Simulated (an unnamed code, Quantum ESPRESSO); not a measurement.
# Band line-up of the BeTe/GaP(110) superlattice, 5 + 5 layers, a = 5.473 Å, part 5 of 7

How do the band edges meet in the BeTe/GaP(110) superlattice, 5 + 5 layers, a = 5.473 Å?

Quantum ESPRESSO 7.5; plane-wave DFT, LDA, GBRV ultrasoft pseudopotentials; cross-check by the unnamed code with PAW datasets.

So far. Step 3 (SCF with pw.x of bulk BeTe): The run needed 7 iterations to bring the estimated error under 1e-07 Ry.

### 11. SCF with pw.x of the superlattice

The superlattice gives the step of the mean potential between the two crystals; (110) layers are neutral, so no field builds up.

System of this step: BeTe/GaP(110) superlattice, 5 + 5 layers, a = 5.473 Å. The cell holds 20 atoms: 5 Be, 5 Te, 5 Ga and 5 P. Its edges and angles: a = 5.473 Å, b = 3.870 Å, c = 19.350 Å, α = 90.0°, β = 90.0°, γ = 90.0°. Regions: BeTe, 10 atoms (5 Be and 5 Te); GaP, 10 atoms (5 Ga and 5 P). The structure's axis is c.

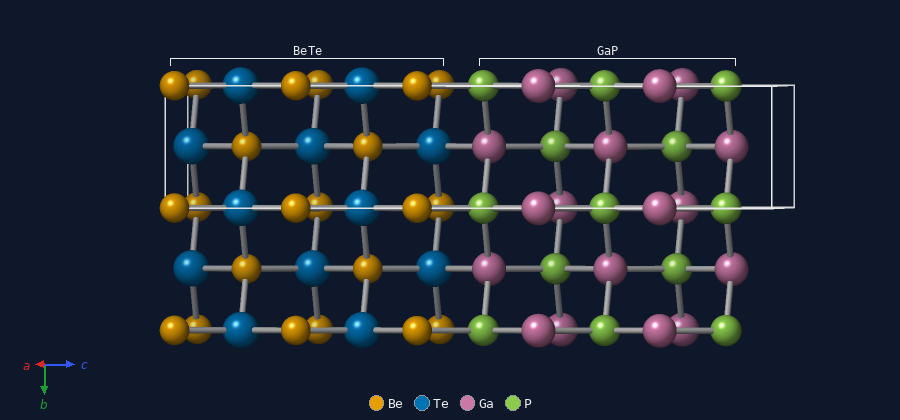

The cell of this step (beryllium orange, tellurium blue, gallium pink, phosphorus green). 1×2×1 cells are drawn. Some periodic images of atoms are drawn too.

Contents of ab.in:

```
&control
  prefix = 'ab'
  outdir = './out'
  pseudo_dir = './pseudo'
  calculation = 'scf'
  tprnfor = .true.
/
&system
  ibrav = 0
  nat = 20
  ntyp = 4
  ecutwfc = 40
  ecutrho = 200
  occupations = 'smearing'
  smearing = 'fd'
  degauss = 0.002
/
&electrons
  conv_thr = 1e-07
  mixing_beta = 0.5
  electron_maxstep = 120
/
ATOMIC_SPECIES
  Be  9.0122  be_lda_v1.4.uspp.F.UPF
  Te  127.6000  te_lda_v1.uspp.F.UPF
  Ga  69.7230  ga_lda_v1.4.uspp.F.UPF
  P   30.9738  p_lda_v1.5.uspp.F.UPF
CELL_PARAMETERS angstrom
  5.47300000000000 0.00000000000000 0.00000000000000
  0.00000000000000 3.86999541340000 0.00000000000000
  0.00000000000000 0.00000000000000 19.34997706720000
ATOMIC_POSITIONS crystal
  Be  0.000000000000 0.000000000000 0.000000000000
  Te  0.250000000000 0.500000000000 0.000000000000
  Be  0.500000000000 0.500000000000 0.100000000000
  Te  0.750000000000 0.000000000000 0.100000000000
  Be  0.000000000000 0.000000000000 0.200000000000
  Te  0.250000000000 0.500000000000 0.200000000000
  Be  0.500000000000 0.500000000000 0.300000000000
  Te  0.750000000000 0.000000000000 0.300000000000
  Be  0.000000000000 0.000000000000 0.400000000000
  Te  0.250000000000 0.500000000000 0.400000000000
  Ga  0.500000000000 0.500000000000 0.500000000000
  P   0.750000000000 0.000000000000 0.500000000000
  Ga  0.000000000000 0.000000000000 0.600000000000
  P   0.250000000000 0.500000000000 0.600000000000
  Ga  0.500000000000 0.500000000000 0.700000000000
  P   0.750000000000 0.000000000000 0.700000000000
  Ga  0.000000000000 0.000000000000 0.800000000000
  P   0.250000000000 0.500000000000 0.800000000000
  Ga  0.500000000000 0.500000000000 0.900000000000
  P   0.750000000000 0.000000000000 0.900000000000
K_POINTS automatic
  6 8 1 0 0 0
```

Started as:

```bash
OMP_NUM_THREADS=1 mpirun -n 4 pw.x -nk 2 -in ab.in > ab.out
```

The program printed:

```text
[banner, memory and clock lines left out]
Program PWSCF v.7.5 starts

          URL

     Message from routine setup:
     using ibrav=0 with symmetry is DISCOURAGED, use correct ibrav instead

     bravais-lattice index     =            0
     lattice parameter (alat)  =      10.3425  a.u.
     unit-cell volume          =    2765.7502 (a.u.)^3
     number of atoms/cell      =           20
     number of atomic types    =            4
     number of electrons       =       170.00
     number of Kohn-Sham states=          102
     kinetic-energy cutoff     =      40.0000  Ry
     charge density cutoff     =     200.0000  Ry
     scf convergence threshold =      1.0E-07
     mixing beta               =       0.5000
     number of iterations used =            8  plain     mixing
     Exchange-correlation=  SLA  PZ   NOGX NOGC
                           (   1   1   0   0   0   0   0)

     celldm(1)=  10.342471  celldm(2)=   0.000000  celldm(3)=   0.000000
     celldm(4)=   0.000000  celldm(5)=   0.000000  celldm(6)=   0.000000

     crystal axes: (cart. coord. in units of alat)
               a(1) = (   1.000000   0.000000   0.000000 )
               a(2) = (   0.000000   0.707107   0.000000 )
               a(3) = (   0.000000   0.000000   3.535534 )

     reciprocal axes: (cart. coord. in units 2 pi/alat)
               b(1) = (  1.000000  0.000000  0.000000 )
               b(2) = (  0.000000  1.414214  0.000000 )
               b(3) = (  0.000000  0.000000  0.282843 )

     PseudoPot. # 1 for Be read from file:
     ./pseudo/be_lda_v1.4.uspp.F.UPF
     Pseudo is Ultrasoft, Zval =  4.0
     Generated by new atomic code, or converted to UPF format
     Using radial grid of  769 points,  6 beta functions with:
                l(1) =   0
                l(2) =   0
                l(3) =   0
                l(4) =   1
                l(5) =   1
                l(6) =   2
     Q(r) pseudized with 10 coefficients,  rinner =    1.000   1.000   1.000
                                                       1.000   1.000

     PseudoPot. # 2 for Te read from file:
     ./pseudo/te_lda_v1.uspp.F.UPF
     Pseudo is Ultrasoft + core correction, Zval =  6.0
     Generated by new atomic code, or converted to UPF format
     Using radial grid of  891 points,  5 beta functions with:
                l(1) =   0
                l(2) =   0
                l(3) =   1
                l(4) =   1
                l(5) =   2
     Q(r) pseudized with  6 coefficients,  rinner =    1.800   1.800   1.800
                                                       1.800   1.800

     PseudoPot. # 3 for Ga read from file:
     ./pseudo/ga_lda_v1.4.uspp.F.UPF
     Pseudo is Ultrasoft + core correction, Zval = 19.0
     Generated by new atomic code, or converted to UPF format
     Using radial grid of  871 points,  6 beta functions with:
                l(1) =   0
                l(2) =   0
                l(3) =   1
                l(4) =   1
                l(5) =   2
                l(6) =   2
     Q(r) pseudized with  8 coefficients,  rinner =    1.250   1.250   1.250
                                                       1.250   1.250

     PseudoPot. # 4 for P  read from file:
     ./pseudo/p_lda_v1.5.uspp.F.UPF
     Pseudo is Ultrasoft + core correction, Zval =  5.0
     Generated by new atomic code, or converted to UPF format
     Using radial grid of  903 points,  6 beta functions with:
                l(1) =   0
                l(2) =   0
                l(3) =   1
                l(4) =   1
                l(5) =   2
                l(6) =   2
     Q(r) pseudized with  8 coefficients,  rinner =    1.300   1.300   1.300
                                                       1.300   1.300

     atomic species   valence    mass     pseudopotential
     Be                4.00     9.01220     Be( 1.00)
     Te                6.00   127.60000     Te( 1.00)
     Ga               19.00    69.72300     Ga( 1.00)
     P                 5.00    30.97380     P ( 1.00)

      2 Sym. Ops. (no inversion) found

   Cartesian axes

     site n.     atom                  positions (alat units)
         1        Be     tau(   1) = (   0.0000000   0.0000000   0.0000000  )
         2        Te     tau(   2) = (   0.2500000   0.3535534   0.0000000  )
         3        Be     tau(   3) = (   0.5000000   0.3535534   0.3535534  )
         4        Te     tau(   4) = (   0.7500000   0.0000000   0.3535534  )
         5        Be     tau(   5) = (   0.0000000   0.0000000   0.7071068  )
         6        Te     tau(   6) = (   0.2500000   0.3535534   0.7071068  )
         7        Be     tau(   7) = (   0.5000000   0.3535534   1.0606602  )
         8        Te     tau(   8) = (   0.7500000   0.0000000   1.0606602  )
         9        Be     tau(   9) = (   0.0000000   0.0000000   1.4142136  )
        10        Te     tau(  10) = (   0.2500000   0.3535534   1.4142136  )
        11        Ga     tau(  11) = (   0.5000000   0.3535534   1.7677670  )
        12        P      tau(  12) = (   0.7500000   0.0000000   1.7677670  )
        13        Ga     tau(  13) = (   0.0000000   0.0000000   2.1213203  )
        14        P      tau(  14) = (   0.2500000   0.3535534   2.1213203  )
        15        Ga     tau(  15) = (   0.5000000   0.3535534   2.4748737  )
        16        P      tau(  16) = (   0.7500000   0.0000000   2.4748737  )
        17        Ga     tau(  17) = (   0.0000000   0.0000000   2.8284271  )
        18        P      tau(  18) = (   0.2500000   0.3535534   2.8284271  )
        19        Ga     tau(  19) = (   0.5000000   0.3535534   3.1819805  )
        20        P      tau(  20) = (   0.7500000   0.0000000   3.1819805  )

     number of k points=    20  Fermi-Dirac smearing, width (Ry)=  0.0020
                       cart. coord. in units 2pi/alat
        k(    1) = (   0.0000000   0.0000000   0.0000000), wk =   0.0416667
        k(    2) = (   0.0000000   0.1767767   0.0000000), wk =   0.0833333
        k(    3) = (   0.0000000   0.3535534   0.0000000), wk =   0.0833333
        k(    4) = (   0.0000000   0.5303301   0.0000000), wk =   0.0833333
        k(    5) = (   0.0000000  -0.7071068   0.0000000), wk =   0.0416667
        k(    6) = (   0.1666667   0.0000000   0.0000000), wk =   0.0833333
        k(    7) = (   0.1666667   0.1767767   0.0000000), wk =   0.1666667
        k(    8) = (   0.1666667   0.3535534   0.0000000), wk =   0.1666667
        k(    9) = (   0.1666667   0.5303301   0.0000000), wk =   0.1666667
        k(   10) = (   0.1666667  -0.7071068   0.0000000), wk =   0.0833333
[...]
-7.4855  -7.4625  -7.4550  -7.4443  -7.4411  -5.0361  -4.9473  -4.7399
    -4.5379  -4.4296  -3.2052  -3.1900  -2.7183  -2.7041  -2.3786   0.1241
     0.2497   0.5444   0.5767   0.5984   0.8275   0.9016   1.1829   1.2673
     1.4756   2.6363   2.8131   2.8294   3.1838   3.4974   3.6376   3.8320
     3.8855   3.9592   3.9782   4.0896   4.2710   4.6455   4.8453   4.8842
     5.0834   5.2337   5.3870   5.4750   5.8915   9.1315   9.3082   9.5670
     9.6186   9.7231   9.8210   9.8522   9.9320   9.9895  10.1351  11.1045
    11.1538  11.2497  11.2601  11.2796  11.3714  11.5190

          k =-0.5000 0.0000 0.0000 ( 11860 PWs)   bands (ev):

   -91.9993 -91.9993 -91.9555 -91.8803 -91.8801 -87.0101 -87.0099 -86.9525
   -86.9523 -86.9477 -86.9475 -86.6752 -86.6734 -86.6726 -86.6362 -86.6360
   -86.6347 -86.6345 -86.6331 -86.6329  -8.0483  -8.0481  -7.9012  -7.9005
    -7.8551  -7.8549  -7.8045  -7.8043  -7.7788  -7.7786  -7.6355  -7.6142
    -7.5957  -7.5564  -7.5473  -7.5465  -7.5267  -7.5223  -7.5155  -7.4944
    -7.4747  -7.4602  -7.4493  -7.4464  -7.4432  -5.6914  -5.5834  -5.4128
    -5.1668  -5.0658  -4.1806  -4.1426  -3.7277  -3.6594  -3.4030   0.3618
     0.3824   0.8308   0.8328   2.0317   2.0452   2.3537   2.3762   3.2338
     3.5343   4.6170   4.6778   4.7157   4.7504   4.7850   4.8238   5.0012
     5.0544   5.0595   5.0646   5.3468   5.4596   5.4621   5.4802   5.4989
     5.6869   5.7619   5.7733   5.8116   5.8533   8.6883   8.9215   8.9689
     9.0449   9.2107   9.6610   9.8334   9.9018   9.9886   9.9925  10.5325
    10.7414  11.0218  11.0651  11.2454  11.2851  11.2852

          k =-0.5000 0.1768 0.0000 ( 11834 PWs)   bands (ev):

   -91.9993 -91.9993 -91.9555 -91.8802 -91.8801 -87.0101 -87.0098 -86.9525
   -86.9523 -86.9477 -86.9475 -86.6752 -86.6733 -86.6726 -86.6361 -86.6360
   -86.6347 -86.6345 -86.6330 -86.6329  -8.0445  -8.0443  -7.9000  -7.8992
    -7.8606  -7.8604  -7.8012  -7.8009  -7.7818  -7.7816  -7.6355  -7.6141
    -7.5949  -7.5549  -7.5442  -7.5431  -7.5259  -7.5226  -7.5191  -7.4933
    -7.4771  -7.4582  -7.4493  -7.4487  -7.4449  -5.6086  -5.5026  -5.3282
    -5.0868  -4.9851  -4.0678  -4.0343  -3.6151  -3.5531  -3.2922   0.4223
     0.4666   0.9008   0.9449   2.0052   2.0228   2.2779   2.3858   2.7983
     2.9888   3.8579   3.9541   4.1055   4.1123   4.3509   4.5165   4.6372
     4.7014   4.8658   4.9255   4.9693   5.1322   5.2207   5.3834   5.5173
     5.5843   5.7755   5.8467   5.8537   5.8674   9.2759   9.4279   9.5409
     9.5663   9.7611  10.2042  10.4828  10.5969  10.6523  10.6680  10.8157
    10.8977  10.9699  11.0036  11.0940  11.3550  11.4528

          k =-0.5000 0.3536 0.0000 ( 11802 PWs)   bands (ev):

   -91.9993 -91.9992 -91.9555 -91.8802 -91.8801 -87.0101 -87.0099 -86.9525
   -86.9523 -86.9475 -86.9473 -86.6752 -86.6734 -86.6724 -86.6360 -86.6358
   -86.6347 -86.6345 -86.6330 -86.6329  -8.0353  -8.0352  -7.8993  -7.8987
    -7.8718  -7.8712  -7.7951  -7.7948  -7.7867  -7.7865  -7.6402  -7.6155
    -7.5948  -7.5475  -7.5395  -7.5370  -7.5271  -7.5243  -7.5174  -7.4898
    -7.4812  -7.4562  -7.4529  -7.4491  -7.4465  -5.3892  -5.2892  -5.1039
    -4.8762  -4.7725  -3.7565  -3.7357  -3.3009  -3.2595  -2.9829   0.5113
     0.6278   1.0052   1.2317   1.5969   1.7099   1.7128   1.8578   1.9558
     2.0623   2.9991   3.0761   3.2391   3.2962   3.5758   3.5769   3.7914
     3.8730   4.7175   4.7691   4.9094   4.9482   5.0274   5.0973   5.2659
     5.5252   5.6661   5.7101   5.8284   5.8513   9.5196   9.7512   9.9353
     9.9875  10.0608  10.3860  10.4050  10.5093  10.5435  10.5961  11.1044
    11.1611  11.3499  11.3950  11.7422  11.7855  11.7863

          k =-0.5000 0.5303 0.0000 ( 11788 PWs)   bands (ev):

   -91.9993 -91.9992 -91.9555 -91.8802 -91.8801 -87.0101 -87.0098 -86.9525
   -86.9523 -86.9474 -86.9472 -86.6752 -86.6733 -86.6724 -86.6359 -86.6357
   -86.6347 -86.6345 -86.6330 -86.6329  -8.0262  -8.0260  -7.9043  -7.9040
    -7.8780  -7.8767  -7.7979  -7.7977  -7.7825  -7.7821  -7.6492  -7.6188
    -7.5974  -7.5391  -7.5374  -7.5319  -7.5309  -7.5246  -7.5085  -7.4847
    -7.4828  -7.4628  -7.4528  -7.4465  -7.4437  -5.1338  -5.0423  -4.8413
    -4.6340  -4.5270  -3.3625  -3.3502  -2.8884  -2.8839  -2.5749   0.3172
     0.4311   0.7381   0.7591   0.7950   0.9957   1.0686   1.3238   1.4699
     1.6811   2.3406   2.4050   2.8634   2.9819   3.5107   3.5803   3.8397
     3.9401   4.0334   4.1621   4.3102   4.4111   5.0838   5.1363   5.2168
     5.3142   5.5228   5.6599   5.7085   5.8395   9.0966   9.3307   9.9299
    10.1241  10.2680  10.3174  10.4910  10.5502  10.7769  10.8621  11.0550
    11.1793  11.3980  11.4761  11.6505  11.6916  11.7366

          k =-0.5000-0.7071 0.0000 ( 11796 PWs)   bands (ev):

   -91.9993 -91.9992 -91.9555 -91.8802 -91.8801 -87.0100 -87.0098 -86.9525
   -86.9523 -86.9475 -86.9472 -86.6752 -86.6733 -86.6724 -86.6359 -86.6357
   -86.6346 -86.6345 -86.6331 -86.6329  -8.0224  -8.0222  -7.9083  -7.9081
    -7.8788  -7.8774  -7.8003  -7.8001  -7.7795  -7.7791  -7.6536  -7.6204
    -7.5993  -7.5359  -7.5350  -7.5337  -7.5310  -7.5234  -7.5051  -7.4825
    -7.4820  -7.4654  -7.4543  -7.4436  -7.4421  -5.0136  -4.9268  -4.7169
    -4.5211  -4.4123  -3.1614  -3.1404  -2.6862  -2.6616  -2.3494   0.0451
     0.1390   0.3643   0.4580   0.4643   0.6379   0.7399   1.0878   1.2992
     1.5672   2.4176   2.6226   2.7016   3.1429   3.4233   3.6590   3.6635
     3.8338   3.8626   3.9479   4.1405   4.4949   4.8753   4.9381   4.9929
     5.1650   5.4909   5.6894   5.7776   5.9140   8.8115   9.0790  10.1448
    10.3196  10.4595  10.4650  10.7835  10.7986  10.8501  10.8921  11.1830
    11.3239  11.3292  11.3354  11.3621  11.3692  11.4150

     the Fermi energy is     7.5755 ev

!    total energy              =   -2425.80957738 Ry
     estimated scf accuracy    <       0.00000006 Ry
     smearing contrib. (-TS)   =      -0.00000000 Ry
     internal energy E=F+TS    =   -2425.80957738 Ry

     The total energy is F=E-TS. E is the sum of the following terms:
     one-electron contribution =   -3379.08636700 Ry
     hartree contribution      =    1725.18947875 Ry
     xc contribution           =    -364.98867648 Ry
     ewald contribution        =    -406.92401265 Ry

     convergence has been achieved in  23 iterations

     Forces acting on atoms (cartesian axes, Ry/au):

     atom    1 type  1   force =    -0.03513055    0.00000000   -0.04654622
     atom    2 type  2   force =    -0.05712843    0.00000000    0.07610103
     atom    3 type  1   force =     0.00325241    0.00000000    0.00035493
     atom    4 type  2   force =     0.00176493    0.00000000   -0.00110062
     atom    5 type  1   force =    -0.00237035    0.00000000   -0.00000699
     atom    6 type  2   force =    -0.00070498    0.00000000   -0.00000977
     atom    7 type  1   force =     0.00325809    0.00000000   -0.00037973
     atom    8 type  2   force =     0.00176547    0.00000000    0.00109171
     atom    9 type  1   force =    -0.03512437    0.00000000    0.04653509
     atom   10 type  2   force =    -0.05713268    0.00000000   -0.07611190
     atom   11 type  3   force =     0.07283629    0.00000000    0.09940975
     atom   12 type  4   force =     0.02190283    0.00000000   -0.03508725
     atom   13 type  3   force =    -0.00515417    0.00000000   -0.00074378
     atom   14 type  4   force =    -0.00308818    0.00000000   -0.00102487
     atom   15 type  3   force =     0.00358573    0.00000000   -0.00007416
     atom   16 type  4   force =     0.00095047    0.00000000   -0.00001320
     atom   17 type  3   force =    -0.00511129    0.00000000    0.00069601
     atom   18 type  4   force =    -0.00308966    0.00000000    0.00100352
     atom   19 type  3   force =     0.07281457    0.00000000   -0.09916696
     atom   20 type  4   force =     0.02190388    0.00000000    0.03507340

     Total force =     0.242448     Total SCF correction =     0.002148

     XML data file, charge density, pseudopotentials, collected wavefunctions

```

Hardware: 4 MPI ranks of Arm Neoverse V1, shared host.

Read from the output:

* free energy: -33004.8207 eV
* Fermi energy: 7.575 eV

The run needed 23 iterations to bring the estimated error under 1e-07 Ry; the largest force on any atom, held or free, is 3.17 eV/Å.

### 12. Electrostatic potential of the superlattice

Contents of ab.pot.in:

```
&inputpp
  prefix = 'ab'
  outdir = './out'
  filplot = 'ab.pot.dat'
  plot_num = 11
/
```

Started as:

```bash
OMP_NUM_THREADS=1 mpirun -n 4 pp.x -in ab.pot.in > ab.pot.out
```

The program printed:

```text
[banner, memory and clock lines left out]
Program POST-PROC v.7.5 starts

          URL

     ./out/ab.save/

     IMPORTANT: XC functional enforced from input :
     Exchange-correlation= PZ
                           (   1   1   0   0   0   0   0)
     Any further DFT definition will be discarded
     Please, verify this is what you really want

     Calling punch_plot, plot_num =  11
     Writing data to file  ab.pot.dat
     Message from routine chdens:
     namelist plot not found or invalid, exiting
```

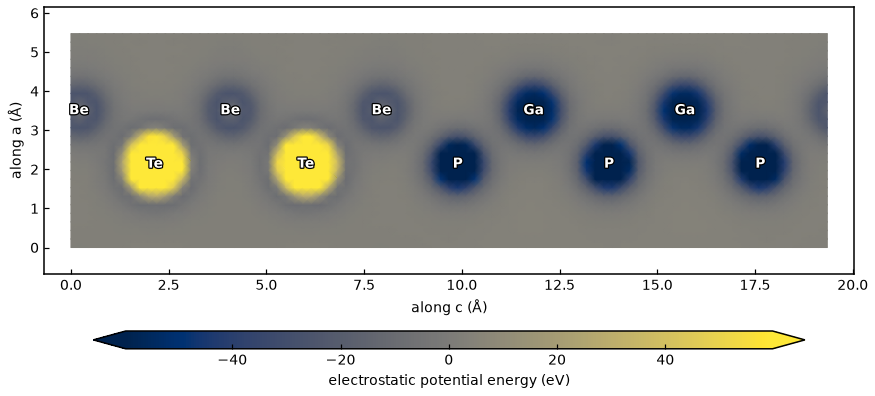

Electrostatic potential energy in the ca plane at fractional y = 0.000, with atoms of Be and Te and P and Ga within 0.2 Å of it. With pseudopotentials it is smooth inside the atoms' cores, unlike the true potential. The map starts off the cell's origin, so that atoms lie inside it.

### 13. Macroscopic average of the superlattice

Contents of ab.avg.in:

```
1
ab.pot.dat
1.0
200
3
7.3132314349
```

Started as:

```bash
OMP_NUM_THREADS=1 average.x < ab.avg.in > ab.avg.out
```

The program printed:

```text
[banner, memory and clock lines left out]
Program AVERAGE v.7.5 starts

          URL

     Reading header from file  ab.pot.dat
     Reading data from file  ab.pot.dat
     Output written to file avg.dat

[...]
```

Read from the output:

| Quantity | Value |
| --- | --- |
| average.x's running mean in the BeTe layers, on the run's own zero | 11.78 eV |
| slope of the running mean in the BeTe layers | -8.66e-6 eV/Å |
| mean potential by an exact Fourier window in the BeTe layers, on the run's own zero | 11.78 eV |
| average.x's running mean in the GaP layers, on the run's own zero | 2.664 eV |
| slope of the running mean in the GaP layers | 4.11e-4 eV/Å |
| mean potential by an exact Fourier window in the GaP layers, on the run's own zero | 2.664 eV |

Electrostatic potential energy of an electron; zero at the Fermi level; window 3.8700 Å. Table of potential energy, running mean by z:

```csv
z (Å),"potential energy, running mean (eV)"
0,1.98
1,4.41
2,4.08
3,4.34
4,4.09
5,4.32
6,4.11
7,4.37
8,0.731
9,-0.408
10,-4.22
11,-5.01
12,-4.87
13,-4.94
14,-4.90
15,-4.91
16,-4.96
17,-4.53
18,-0.517
19,0.383
```

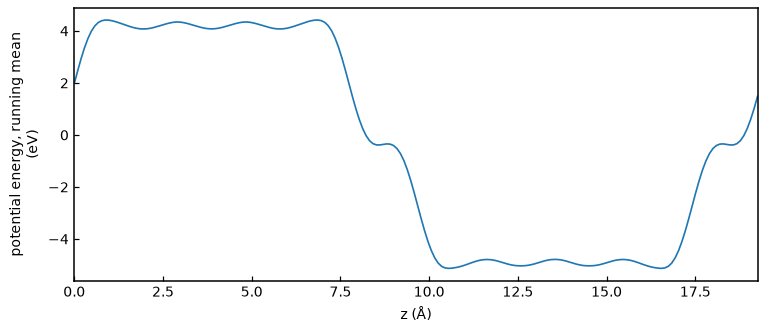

Potential energy, running mean against z.

[end of part 5 of 7]

[Logs are printed without paths, hosts, clocks, repeated set-up lines and the standing remarks that a program may print on its own settings, such as how far it seeks lower states.]

[Hosts, paths, dates, database ids (printed as entryN), source tags and the programs' standing remarks are cut or masked in the printed files.]

[Maps of the electrostatic potential energy from the unnamed code leave out the sawtooth potential of an applied field or a dipole correction, so their vacuum need not be flat; planar profiles and work functions include it.]
